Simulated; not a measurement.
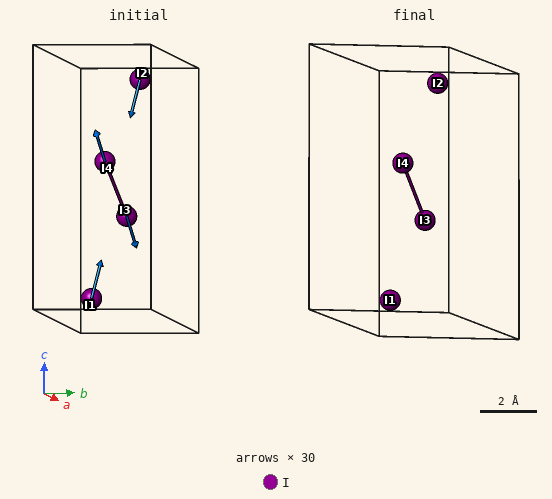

The structure of solid I (built on the solid type) before (left) and after (right) a relaxation, at one scale. The blue arrows give the displacements (the part carried along by the change of the cell is left out), magnified 30 times.

Style: ball-and-stick. Shown: the cell of the calculation, slightly off an axis.

All numbers below come from an electronic-structure code, DFT PBE, scalar-relativistic, plane waves, PAW. (plane-wave cutoff 600 eV; k-point mesh 12 × 12 × 6; occupations gaussian; smearing width 0.05 eV; no spin polarisation; cell and atoms relaxed; force threshold 0.01 eV/Å; at most 60 steps)

Question: Summarise the run.

Answer: The energy falls by 0.199 eV per cell of the calculation in 9 accepted moves (10 points after the start). Largest force component: 0.51 eV/Å at the start, 0.00053 eV/Å at the end. The pressure goes from 1.76 to 0.00 GPa. The SCF was repeated once at an unchanged geometry on a basis and grid sized afresh for the cell, which shifted the energy by 1.1 meV per cell of the calculation at most. The largest moves relative to the cell, 0.049 Å, are those of I1, I2, I3 and I4. I3 goes along [−1 1 −1]. The volume changes by +25.9 %, with a = b 4.254 → 5.068 Å (+19.1 %), c 9.796 → 9.821 Å (+0.3 %), γ 66.4° → 54.2°. Among the contacts that change: I1–I2 2.717 → 2.813 Å. The space group stays Cmce (No. 64).

Run time: a run of the PBE cell relaxation behind this (4 atoms in its input) took 7.6 min of wall time on 2 threads (processor not recorded). The program was a development build.
